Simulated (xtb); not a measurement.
**Energy and gradient calculation, with input and output: C2H5AlBrN**

The run: energy and gradient calculation of C2H5AlBrN. Method and program: GFN1-xTB (xtb 6.7.1).

A bond length was changed on purpose from its optimised value.

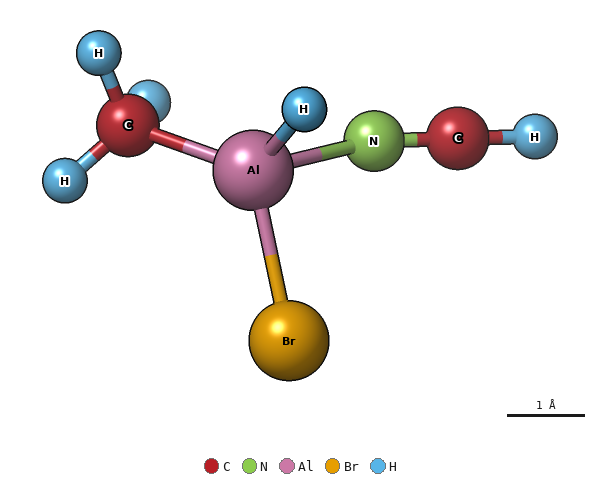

**Figure 1.** The structure as given in the input (ball-and-stick view, seen at a tilt). Sticks mark near contacts. Bond lengths as drawn: Al–Br 2.28 Å, Al–C 1.98 Å, Al–H 1.55 Å, Al–N 2.03 Å, C–H 1.06 to 1.10 Å and C–N 1.14 Å.

### The input (mol.xyz)
```
10

C     -0.81169     2.03285     1.01030
N     -0.20169     1.31258     0.36930
Al     1.00342     0.72221    -1.15978
C      1.29987    -1.22862    -0.96344
Br    -0.39970     1.49994    -2.78606
H     -1.38932     2.69441     1.60222
H      2.04498     1.79923    -0.77490
H      2.29906    -1.44573    -0.57010
H      0.02742    -2.10592     0.26662
H      1.21760    -1.77168    -1.91450
```

Machine: 1 thread of Intel Xeon @ 2.90GHz (Ice Lake), 16 GiB of memory available, shared host.

Command:
```bash
xtb mol.xyz --grad --gfn 1 -P 1 > mol.out
```

### What the program printed
```
* xtb version 6.7.1
   ID    Z sym.   atoms
    1    6 C      1, 4
    2    7 N      2
    3   13 Al     3
    4   35 Br     5
    5    1 H      6-10

           -------------------------------------------------
          |                Calculation Setup                |
           -------------------------------------------------

          program call               : xtb mol.xyz --grad --gfn 1 -P 1
          coordinate file            : mol.xyz
          omp threads                :                     1

molecular fragmentation (1/2 indicates fragments):
1111111121
# atoms in fragment 1/2:     9     1
 fragment masses (1/2) :      148.95        1.01
CMA distance (Bohr)    :   7.138
constraining FC (au)   :  0.0500

           -------------------------------------------------
          |                 G F N 1 - x T B                 |
           -------------------------------------------------

      * Hamiltonian:
        H0-scaling (s, p, d)           1.850000    2.250000    2.000000
        zeta-weighting                 0.000000
      * Dispersion:
        s8                             2.400000
        a1                             0.630000
        a2                             5.000000
        s9                             0.000000
      * Repulsion:
        kExp                           1.500000
        rExp                           1.000000
      * Coulomb:
        alpha                          2.000000
        third order                    atomic
        anisotropic                    false
      * Halogen bond correction:
        rad-scale                      1.300000
        damping                        0.440000

          ...................................................
          :                      SETUP                      :
          :.................................................:
          :  # basis functions                  42          :
          :  # atomic orbitals                  40          :
          :  # shells                           22          :
          :  # electrons                        28          :
          :  # halogen bonds                     1          :
          :  max. iterations                   250          :
          :  Hamiltonian                  GFN1-xTB          :
          :  restarted?                      false          :
          :  GBSA solvation                  false          :
          :  PC potential                    false          :
          :  electronic temp.          300.0000000     K    :
          :  accuracy                    1.0000000          :
          :  -> integral cutoff          0.2500000E+02      :
          :  -> integral neglect         0.1000000E-07      :
          :  -> SCF convergence          0.1000000E-05 Eh   :
          :  -> wf. convergence          0.2000000E-04 e    :
          :  Broyden damping             0.4000000          :
          :  net charge                          0          :
          :  unpaired electrons                  0          :
          ...................................................

 iter      E             dE          RMSdq      gap      omega  full diag
   1    -15.2692459 -0.152692E+02  0.699E+00    1.86       0.0  T
   2    -15.3528744 -0.836285E-01  0.421E+00    3.11       1.0  T
   3    -15.3527095  0.164941E-03  0.191E+00    2.29       1.0  T
   4    -15.3705926 -0.178832E-01  0.407E-01    2.53       1.0  T
   5    -15.3719088 -0.131619E-02  0.200E-01    2.76       1.0  T
   6    -15.3721488 -0.240005E-03  0.237E-02    2.80       1.3  T
   7    -15.3721513 -0.247719E-05  0.131E-02    2.81       2.4  T
   8    -15.3721518 -0.475940E-06  0.456E-03    2.82       6.9  T
   9    -15.3721520 -0.161842E-06  0.106E-03    2.82      29.7  T
  10    -15.3721520 -0.431650E-08  0.425E-04    2.82      74.3  T
  11    -15.3721520 -0.323311E-09  0.340E-05    2.82     929.2  T
  12    -15.3721520 -0.863132E-11  0.112E-05    2.82    2834.7  T

   *** convergence criteria satisfied after 12 iterations ***

         #    Occupation            Energy/Eh            Energy/eV
      -------------------------------------------------------------
         1        2.0000           -0.8251368             -22.4531
       ...           ...                  ...                  ...
         8        2.0000           -0.4998680             -13.6021
         9        2.0000           -0.4864722             -13.2376
        10        2.0000           -0.4445325             -12.0963
        11        2.0000           -0.4289479             -11.6723
        12        2.0000           -0.4216400             -11.4734
        13        2.0000           -0.4176171             -11.3639
        14        2.0000           -0.4003233             -10.8934 (HOMO)
        15                         -0.2967771              -8.0757 (LUMO)
        16                         -0.2956718              -8.0456
        17                         -0.2897099              -7.8834
        18                         -0.1719539              -4.6791
        19                         -0.1639363              -4.4609
       ...                                ...                  ...
        40                          1.3565363              36.9132
      -------------------------------------------------------------
                  HL-Gap            0.1035462 Eh            2.8176 eV
             Fermi-level           -0.3485502 Eh           -9.4845 eV

 SCC (total)                   0 d,  0 h,  0 min,  0.010 sec
 SCC setup                      ...        0 min,  0.000 sec (  0.819%)
 Dispersion                     ...        0 min,  0.000 sec (  0.352%)
 classical contributions        ...        0 min,  0.000 sec (  0.192%)
 integral evaluation            ...        0 min,  0.002 sec ( 24.215%)
 iterations                     ...        0 min,  0.003 sec ( 30.823%)
 molecular gradient             ...        0 min,  0.004 sec ( 42.499%)
 printout                       ...        0 min,  0.000 sec (  1.011%)

         :::::::::::::::::::::::::::::::::::::::::::::::::::::
         ::                     SUMMARY                     ::
         :::::::::::::::::::::::::::::::::::::::::::::::::::::
         :: total energy             -15.196341473455 Eh    ::
         :: gradient norm              0.080025834827 Eh/a0 ::
         :: HOMO-LUMO gap              2.817636237408 eV    ::
         ::.................................................::
         :: SCC energy               -15.372151958697 Eh    ::
         :: -> electrostatic           0.020554101170 Eh    ::
         :: repulsion energy           0.179731231314 Eh    ::
         :: dispersion energy         -0.003920741748 Eh    ::
         :: halogen bond corr.        -0.000000004323 Eh    ::
         :: add. restraining           0.000000000000 Eh    ::
         :: total charge              -0.000000000000 e     ::
         :::::::::::::::::::::::::::::::::::::::::::::::::::::

           -------------------------------------------------
          |                Property Printout                |
           -------------------------------------------------

    * Orbital Energies and Occupations

         #    Occupation            Energy/Eh            Energy/eV
      -------------------------------------------------------------
         1        2.0000           -0.8251368             -22.4531
         2        2.0000           -0.6776837             -18.4407
         3        2.0000           -0.6657252             -18.1153
         4        2.0000           -0.5901663             -16.0592
         5        2.0000           -0.5837175             -15.8838
         6        2.0000           -0.5720874             -15.5673
         7        2.0000           -0.5712396             -15.5442
         8        2.0000           -0.4998680             -13.6021
         9        2.0000           -0.4864722             -13.2376
        10        2.0000           -0.4445325             -12.0963
        11        2.0000           -0.4289479             -11.6723
        12        2.0000           -0.4216400             -11.4734
        13        2.0000           -0.4176171             -11.3639
        14        2.0000           -0.4003233             -10.8934 (HOMO)
        15                         -0.2967771              -8.0757 (LUMO)
        16                         -0.2956718              -8.0456
        17                         -0.2897099              -7.8834
        18                         -0.1719539              -4.6791
        19                         -0.1639363              -4.4609
        20                         -0.1025349              -2.7901
        21                         -0.0840445              -2.2870
        22                         -0.0747382              -2.0337
        23                         -0.0676812              -1.8417
        24                         -0.0608753              -1.6565
        25                         -0.0533446              -1.4516
       ...                                ...                  ...
        40                          1.3565363              36.9132
      -------------------------------------------------------------
                  HL-Gap            0.1035462 Eh            2.8176 eV
             Fermi-level           -0.3485502 Eh           -9.4845 eV

  Mulliken/CM5 charges         n(s)   n(p)   n(d)
     1C     0.21806  0.29033   1.067  2.715  0.000
     2N    -0.10461 -0.27321   1.596  3.509  0.000
     3Al    0.15617  0.00394   1.132  1.160  0.552
     4C    -0.11999 -0.19057   1.116  3.004  0.000
     5Br   -0.13374 -0.07471   1.882  5.269 -0.018
     6H     0.09752  0.15891   0.902  0.000  0.000
     7H    -0.14302 -0.05731   1.143  0.000  0.000
     8H     0.03834  0.09172   0.962  0.000  0.000
     9H    -0.04791 -0.04106   1.048  0.000  0.000
    10H     0.03916  0.09196   0.961  0.000  0.000

Wiberg/Mayer (AO) data.
largest (>0.10) Wiberg bond orders for each atom

 ---------------------------------------------------------------------------
     #   Z sym  total        # sym  WBO       # sym  WBO       # sym  WBO
 ---------------------------------------------------------------------------
     1   6 C    3.944 --     2 N    2.893     6 H    0.964
     2   7 N    3.340 --     1 C    2.893     3 Al   0.422
     3  13 Al   3.774 --     5 Br   1.271     4 C    0.978     7 H    0.835
                             2 N    0.422     9 H    0.147
     4   6 C    3.838 --     3 Al   0.978    10 H    0.956     8 H    0.956
                             9 H    0.821
     5  35 Br   1.399 --     3 Al   1.271
     6   1 H    0.985 --     1 C    0.964
     7   1 H    0.980 --     3 Al   0.835
     8   1 H    1.011 --     4 C    0.956
     9   1 H    0.993 --     4 C    0.821     3 Al   0.147
    10   1 H    1.010 --     4 C    0.956
 ---------------------------------------------------------------------------

Topologies differ in total number of bonds
Writing topology from bond orders to xtbtopo.mol

 dipole moment from electron density (au)
     X       Y       Z
  -0.3900   0.5684   1.9711  total (Debye):    5.308

           -------------------------------------------------
          | TOTAL ENERGY              -15.196341473455 Eh   |
          | GRADIENT NORM               0.080025834827 Eh/α |
          | HOMO-LUMO GAP               2.817636237408 eV   |
           -------------------------------------------------

------------------------------------------------------------------------
------------------------------------------------------------------------
 total:
 *  cpu-time:     0 d,  0 h,  0 min,  0.016 sec
 * ratio c/w:     1.000 speedup
 SCF:
 *  cpu-time:     0 d,  0 h,  0 min,  0.010 sec
 * ratio c/w:     1.000 speedup
```

### Standard error
```
normal termination of xtb
```

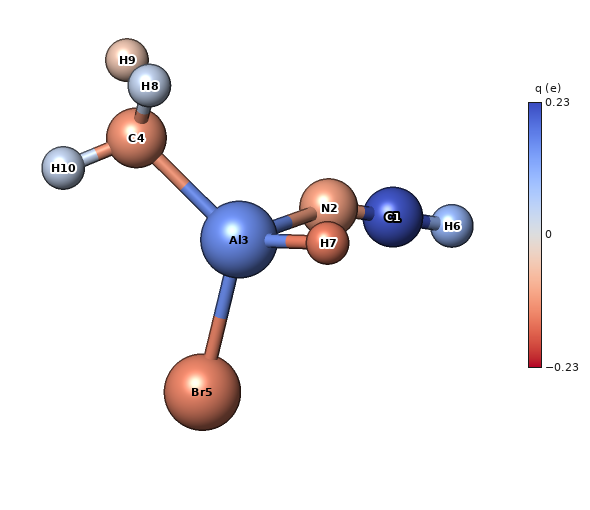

**Figure 2.** Mulliken charges, as the colour of each atom (ball-and-stick view, seen at a tilt; atoms are numbered from 1 in the order of the input). By element: C −0.12 to +0.22, N −0.10, Al +0.16, Br −0.13 and H −0.14 to +0.10 e.

### Key numbers

```csv
quantity,value
outcome,converged
electrons treated,28
total energy,−15.196341 hartree
dispersion energy,−0.003921 hartree
basis functions,42
largest force,3.386 eV/Å
HOMO,−10.89 eV
LUMO,−8.08 eV
dipole moment,5.31 D
peak memory,0.068 GiB
```
